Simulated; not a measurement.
C$_{10}$H$_{12}$NiP$_{2}$ (cis-NiH2(phosphinine)2) (triplet)

```xyz
25

Ni    0.7637    0.8315    0.8874
H     2.0655    1.5800    1.5740
H     1.4579    2.1826    1.5345
P    -0.9231    1.9249    0.0867
C    -1.9886    3.0855    0.8712
C    -3.2825    3.3528    0.4275
C    -3.8944    2.7174   -0.6751
C    -3.2350    1.7340   -1.4448
C    -1.9341    1.2924   -1.2114
H    -1.5918    3.6282    1.7441
H    -3.8687    4.1103    0.9766
H    -4.9236    2.9984   -0.9442
H    -3.7849    1.2853   -2.2900
H    -1.4920    0.5224   -1.8642
P     1.9010   -0.9212    0.3245
C     1.3861   -2.0186   -0.9552
C     1.8322   -3.3354   -1.0515
C     2.7282   -3.9431   -0.1447
C     3.2611   -3.2571    0.9686
C     2.9676   -1.9336    1.2917
H     0.6896   -1.6198   -1.7104
H     1.4621   -3.9416   -1.8962
H     3.0216   -4.9903   -0.3117
H     3.9546   -3.8065    1.6291
H     3.4274   -1.4782    2.1833
```

Geometry: PBE-D4/def2-SVP.

Method: UKS PBE0-D4/def2-SVP.

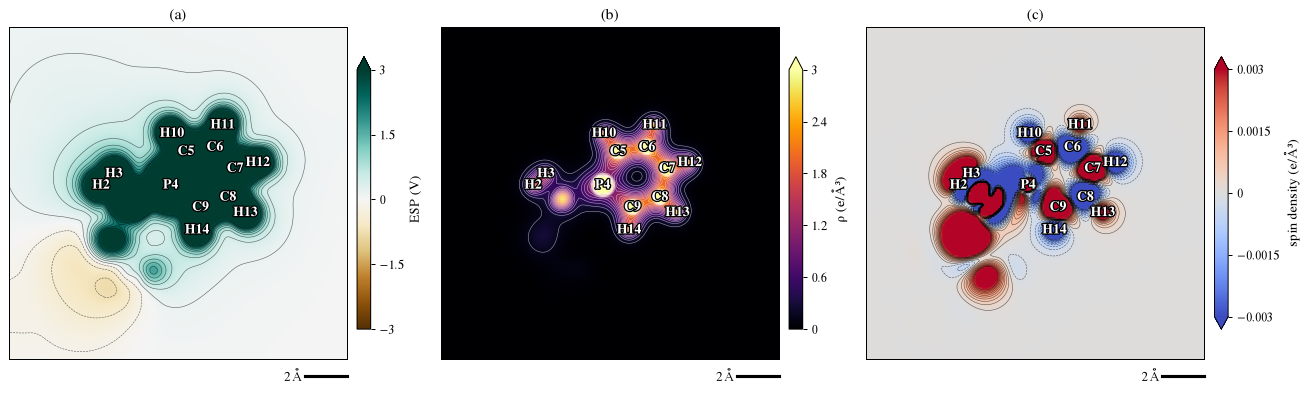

Figure 1. (a) molecular electrostatic potential; (b) electron density; (c) spin density on the plane of atoms C6, C7 and C8.

What do the fields say about this system?

- Atoms in the plane: H, P and C.
- C–C (1.39 Å): ρ at the midpoint is about 2 e/Å³.
- C–P (1.76 Å): ρ is about 1.3 e/Å³ halfway.
- C–H (1.10 Å): the density is about 1.9 e/Å³ at the midpoint.
- The unpaired spin (2 electrons) lies mostly on Ni1 (about 1.0), P4 (about 0.2), P15 (about 0.2), C7 (about 0.1), C18 (about 0.1), C9 (about 0.1) and C16 (about 0.1), in electrons by Hirshfeld's partition.
- In this plane, outside the dense part of the molecule, the potential is most negative (−0.8 V) near C9 and C16, which lies off the plane.

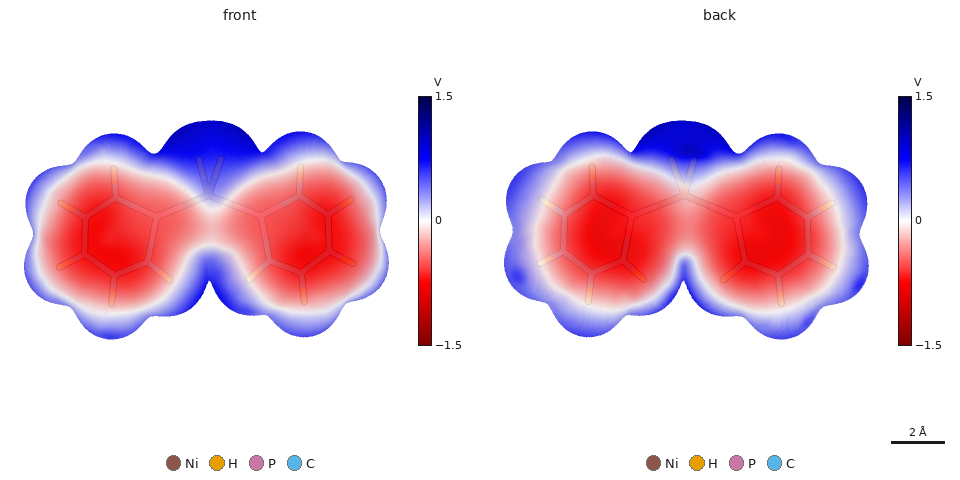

Figure 2. The molecular electrostatic potential painted on the density surface at 0.001 e/bohr³, seen from the front and from behind; the colour scale runs from red (negative) to blue (positive).

Describe the electrostatic potential map.

The most negative region (about −0.8 V, or −18 kcal/mol for a unit charge) lies over the π face of the C atoms, the most positive (about +1.0 V, or +23 kcal/mol for a unit charge) over Ni1, H2 and H3.

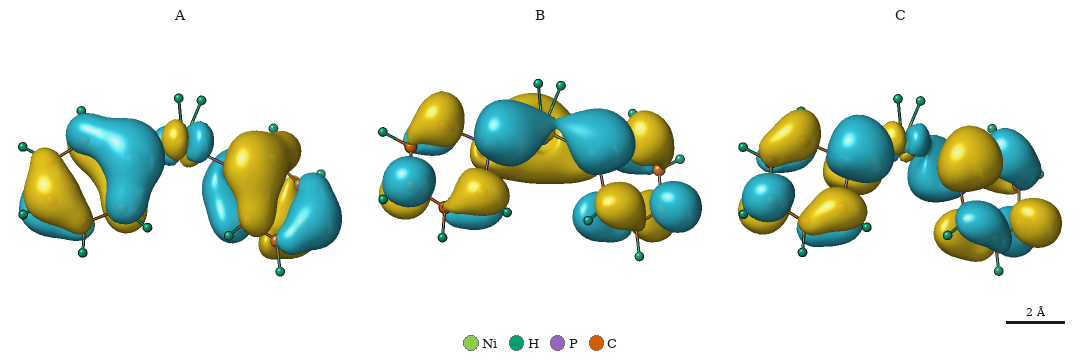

Figure 3. Three frontier orbitals at ±0.06 Å⁻³ᐟ² (yellow and cyan are the two phases), in no order.

Order the three orbitals by energy and name them. All are α orbitals.

A is the HOMO−1 (α) (−6.78 eV). Its weight (Hirshfeld) is mainly on Ni1 (about 15 %), P4 (about 15 %), P15 (about 15 %), C7 (about 10 %) and C18 (about 10 %). B is the HOMO (α) (−3.34 eV). Its weight (Hirshfeld) is mainly on P4 (about 15 %), P15 (about 15 %), Ni1 (about 10 %), C7 (about 10 %), C18 (about 10 %), C9 (about 5 %) and C16 (about 5 %). C is the LUMO (α) (−1.84 eV). It lies mainly on P4 (about 20 %), P15 (about 20 %), C7 (about 10 %) and C18 (about 10 %).

What is the gap between the highest occupied and lowest empty α orbitals?

1.50 eV between the orbital energies.

The PBE0-D4/def2-SVP single point behind this (25 atoms in its input) took 21 s of wall time on 6 threads of Intel Xeon at 2.7 GHz. Launch command: `dft run in.yaml --threads 6 --pin off --events-out ev --progress --plain --max-ram 7833MiB`. The host was shared with other jobs. The program was a development build.
